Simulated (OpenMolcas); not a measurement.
# AlH3F− (SMILES [H][Al-]([H])([H])[F]) at 6 levels

Wanted: a comparison of 6 runs (HF/STO-3G, UHF/STO-3G, UB3LYP/STO-3G, UPBE/STO-3G, r2SCAN/STO-3G, ACPF/STO-3G) of AlH3F−. 

The results are computed with OpenMolcas 26.06.

3 further runs of the same task are left out: 1 for a known fault of the program, 2 set aside as unsound or not needed.

### Step 1. The structure to begin with

AlH3F− has 5 atoms, charge -1, and is taken as a singlet. SMILES: `[H][Al-]([H])([H])[F]`. The Al1–H5 distance was set to 2.018 Å, away from the relaxed value.

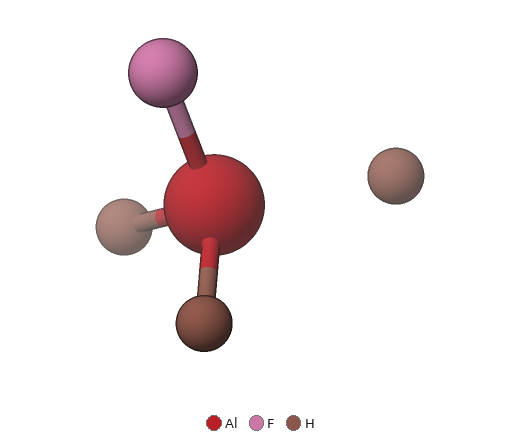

The structure, seen from a chosen angle (aluminium red, fluorine pink, hydrogen brown).

### Step 2. A single-point energy at HF/STO-3G (run 1)

calc.input reads:

```
* AlFH3 Hartree-Fock
>>> EXPORT MOLCAS_PRINT=2

&GATEWAY
  BASLIB
  $CurrDir
  COORD
  5
  angstrom
  Al       0.190856       0.331542       0.090649
  F        0.202866       0.311982       1.786129
  H        1.721306       0.342822      -0.422131
  H       -0.583134       1.663952      -0.391641
  H       -0.766190      -1.324970      -0.550240
  BASIS
  STO-3G
  GROUP
  NoSym

&SEWARD

&SCF
  CHARGE
  -1
  THRESHOLDS
  1e-10 1e-07 1e-07 1e-05
  PRORBITALS
  1 1
```

The basis set STO-3G is read from a file made from the Basis Set Exchange's data (not shown).

Run with:

```bash
export MOLCAS_MEM=1860
pymolcas calc.input > calc.log
```

The program printed:

```text
--- Start Module: gateway ---
[...]
--- Stop Module: gateway /rc=_RC_ALL_IS_WELL_ ---
--- Start Module: seward ---
[...]
      Basis functions           17
--- Stop Module: seward /rc=_RC_ALL_IS_WELL_ ---
--- Start Module: scf ---
[...]
       Convergence after  12 Iterations
[...]
::    Total SCF energy                               -338.6055217393
[...]
      Total spin, S                                     0.0000000000
[...]
      Total electronic charge=   26.000000
      Total            charge=   -1.000000
[...]
      Dipole Moment (debye):
      Origin of the operator (angstrom)=    0.1914    0.3175    0.7143
                   X=  6.8486E-01               Y=  1.1376E+00               Z=  2.6164E+00           Total=  2.9340E+00
      Center of Charge (angstrom)
[...]
--- Stop Module: scf /rc=_RC_ALL_IS_WELL_ ---
[...]
```

It took 1.7 s on 1 thread of Arm Neoverse V2, shared host; peak memory 0.37 GiB.

### Step 3. A single-point energy at UHF/STO-3G (run 2)

calc.input reads:

```
* AlFH3 Hartree-Fock

&GATEWAY
 BASLIB = $CurrDir
 COORD
 5
 angstrom
 Al       0.190856       0.331542       0.090649
 F        0.202866       0.311982       1.786129
 H        1.721306       0.342822      -0.422131
 H       -0.583134       1.663952      -0.391641
 H       -0.766190      -1.324970      -0.550240
 BASIS = STO-3G
 GROUP = NoSym

&SEWARD

&SCF
 UHF
 CHARGE = -1
 THRESHOLDS = 1e-10 1e-07 1e-07 1e-05
 SCRAMBLE = 0.25
 PRORBITALS = 1 1
```

The basis set STO-3G is read from a file made from the Basis Set Exchange's data (not shown).

Run with:

```bash
export MOLCAS_MEM=1860
pymolcas calc.input > calc.log
```

The program printed:

```text
--- Start Module: gateway ---
[...]
--- Stop Module: gateway /rc=_RC_ALL_IS_WELL_ ---
--- Start Module: seward ---
[...]
      Basis functions           17
--- Stop Module: seward /rc=_RC_ALL_IS_WELL_ ---
--- Start Module: scf ---
[...]
       Convergence after  17 Iterations
[...]
::    Total SCF energy                               -338.6055217393
[...]
      Total spin, S                                    -0.0000000000
[...]
      Total electronic charge=   26.000000
      Total            charge=   -1.000000
[...]
      Dipole Moment (debye):
      Origin of the operator (angstrom)=    0.1914    0.3175    0.7143
                   X=  6.8486E-01               Y=  1.1376E+00               Z=  2.6164E+00           Total=  2.9340E+00
      Center of Charge (angstrom)
[...]
--- Stop Module: scf /rc=_RC_ALL_IS_WELL_ ---
[...]
```

Run time: 2 s. Hardware: 1 thread of Arm Neoverse V2, shared host; peak memory 0.37 GiB.

Runs 3 to 4 aren't shown in full; the table further down has their settings and results.

### Step 4. A single-point energy at r2SCAN/STO-3G (run 5)

calc.input reads:

```
* AlFH3 Kohn-Sham DFT
&GATEWAY
BASLIB
$CurrDir
COORD
5
angstrom
Al       0.190856       0.331542       0.090649
F        0.202866       0.311982       1.786129
H        1.721306       0.342822      -0.422131
H       -0.583134       1.663952      -0.391641
H       -0.766190      -1.324970      -0.550240
BASIS
STO-3G
GROUP
NoSym
&SEWARD
GRIDINPUT
Grid=UltraFine
End of Grid
&SCF
CHARGE
-1
KSDFT
2
1.0 MGGA_X_R2SCAN
1.0 MGGA_C_R2SCAN
THRESHOLDS
1e-10 1e-07 1e-07 1e-05
PRORBITALS
1 1
```

The basis set STO-3G is read from a file made from the Basis Set Exchange's data (not shown).

Run with:

```bash
export MOLCAS_MEM=1860
pymolcas calc.input > calc.log
```

The program printed:

```text
--- Start Module: gateway ---
[...]
--- Stop Module: gateway /rc=_RC_ALL_IS_WELL_ ---
--- Start Module: seward ---
[...]
      Basis functions           17
--- Stop Module: seward /rc=_RC_ALL_IS_WELL_ ---
--- Start Module: scf ---
[...]
       Convergence after  17 Iterations
[...]
::    Total KS-DFT energy                            -339.4904884490
[...]
      Total spin, S                                     0.0000000000
[...]
      Total electronic charge=   26.000000
      Total            charge=   -1.000000
[...]
      Dipole Moment (debye):
      Origin of the operator (angstrom)=    0.1914    0.3175    0.7143
                   X=  6.2496E-01               Y=  1.0228E+00               Z=  3.0116E+00           Total=  3.2413E+00
      Center of Charge (angstrom)
[...]
--- Stop Module: scf /rc=_RC_ALL_IS_WELL_ ---
[...]
```

It took 5.4 s on 1 thread of Arm Neoverse V2, shared host; peak memory 0.37 GiB.

### Step 5. A single-point energy at ACPF/STO-3G (run 6)

calc.input reads:

```
&GATEWAY
BasLib = $CurrDir
Coord
5
angstrom
Al       0.190856       0.331542       0.090649
F        0.202866       0.311982       1.786129
H        1.721306       0.342822      -0.422131
H       -0.583134       1.663952      -0.391641
H       -0.766190      -1.324970      -0.550240
Basis = STO-3G
Group = NoSym
&SEWARD
&SCF
Charge = -1
Thresholds = 1e-10 1e-07 1e-07 1e-05
PrOrbitals = 1 1
&MOTRA
Frozen = 6
&GUGA
Electrons = 14
Spin = 1
Inactive = 7
Active = 0
CIAll = 1
&CPF
ACPF
```

The basis set STO-3G is read from a file made from the Basis Set Exchange's data (not shown).

Run with:

```bash
export MOLCAS_MEM=1860
pymolcas calc.input > calc.log
```

The program printed:

```text
--- Start Module: gateway ---
[...]
--- Stop Module: gateway /rc=_RC_ALL_IS_WELL_ ---
[...]
      Basis functions           17
[...]
       Convergence after  12 Iterations
[...]
::    Total SCF energy                               -338.6055217393
[...]
      Total spin, S                                     0.0000000000
[...]
      *** WARNING: Default frozen orbitals is overwritten by user input.
      *** Default values:   3
[...]
--- Start Module: guga ---
[...]
--- Stop Module: guga /rc=_RC_ALL_IS_WELL_ ---
--- Start Module: cpf ---
[...]
      Active orbitals                            0       0
[...]
      Spin quantum number                      0.0
[...]
     FINAL ACPF ENERGY        -338.67871772
     FINAL CORRELATION ENERGY   -0.07319598  REFERENCE ENERGY    -338.60552174
[...]
      Title:  ACPF natural orbitals
[...]
      Total electronic charge=   26.000000
      Total            charge=   -1.000000
[...]
      Dipole Moment (debye):
      Origin of the operator (angstrom)=    0.1914    0.3175    0.7143
                   X=  5.0932E-01               Y=  8.2779E-01               Z=  2.7368E+00           Total=  2.9043E+00
      Quadrupole Moment (debye*angstrom):
[...]
--- Stop Module: cpf /rc=_RC_ALL_IS_WELL_ ---
[...]
```

Wall time 1.6 s (1 thread of Arm Neoverse V2, shared host); peak memory 0.37 GiB.

### Step 6. All runs side by side

```
run          level  scramble  integration grid  energy (Eh)  HOMO energy (eV)  LUMO energy (eV)  HOMO–LUMO gap (eV)  wall time
  1      HF/STO-3G         –                 –  -338.605522              0.07             18.33               18.26      1.7 s
  2     UHF/STO-3G      0.25                 –  -338.605522              0.07             18.33               18.26        2 s
  3  UB3LYP/STO-3G      0.25         UltraFine  -339.550670              4.23             13.84                9.61      6.6 s
  4    UPBE/STO-3G      0.25         UltraFine  -339.284569              5.89             13.18                7.29      5.4 s
  5  r2SCAN/STO-3G         –         UltraFine  -339.490488              5.34             13.37                8.02      5.4 s
  6    ACPF/STO-3G         –                 –  -338.678718              0.07             18.33               18.26      1.6 s
```

### Step 7. Summary of results

| quantity | value |
| --- | --- |
| run 6: total energy | -338.67872 Eh |
| run 6: HOMO energy (Hartree–Fock orbitals) | 0.07 eV |
| run 6: LUMO energy (Hartree–Fock orbitals) | 18.33 eV |
| run 6: HOMO–LUMO gap (to an unbound level, set by the basis) | 18.26 eV |
| run 6: correlation energy (6 core orbitals frozen) | -73.2 mEh |

What this shows: Over runs 1, 2, 3, 4, 5 the HOMO–LUMO gap runs from 7.29 eV (UPBE/STO-3G) to 18.26 eV (HF/STO-3G). The empty levels of an anion lie above zero and hang on the basis. Totals of different functionals can't be ranked against each other. In runs 1, 2, 3, 4, 5, 6 the HOMO lies above zero, so the outermost electron may be held by the basis alone. In runs 1, 2, 3, 4, 5, 6 the basis is minimal, so the values are rough. All runs together took 23 s, the longest 6.6 s.
